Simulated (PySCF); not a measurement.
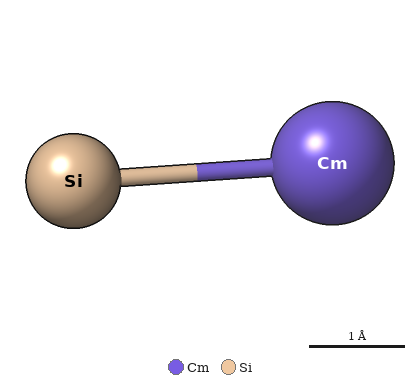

A diatomic species, drawn at its M06-L/ANO-RCC-VDZP (UKS) bond length. Charge 0, multiplicity 11. Singly occupied orbitals: π↑↑↑↑ δ↑↑ φ↑↑ σ↑↑. Program: PySCF 2.14.0; spin-free X2C-1e, Gaussian nucleus.

Give the equilibrium distance, the harmonic wavenumber and the dissociation energy to ground-configuration atoms with HF/ANO-RCC-VDZP (ROHF); M06-L/ANO-RCC-VDZP (UKS); MP2/ANO-RCC-VDZP (ROHF); PBE/ANO-RCC-VDZP (UKS); PBE0/ANO-RCC-VDZP (UKS); PBEsol/ANO-RCC-VDZP (UKS); SCS-MP2/ANO-RCC-VDZP (ROHF); r2SCAN/ANO-RCC-VDZP (UKS).

The species is CmSi.

```tsv
level	r_e (Å)	ω_e (cm⁻¹)	D_e (eV)
HF/ANO-RCC-VDZP (ROHF)	2.876	241	1.62
M06-L/ANO-RCC-VDZP (UKS)	2.782	270	2.92
MP2/ANO-RCC-VDZP (ROHF)	2.699	274	2.56
PBE/ANO-RCC-VDZP (UKS)	2.740	276	2.93
PBE0/ANO-RCC-VDZP (UKS)	2.735	281	2.66
PBEsol/ANO-RCC-VDZP (UKS)	2.712	286	3.17
SCS-MP2/ANO-RCC-VDZP (ROHF)	2.739	269	2.28
r2SCAN/ANO-RCC-VDZP (UKS)	2.722	284	2.72
```
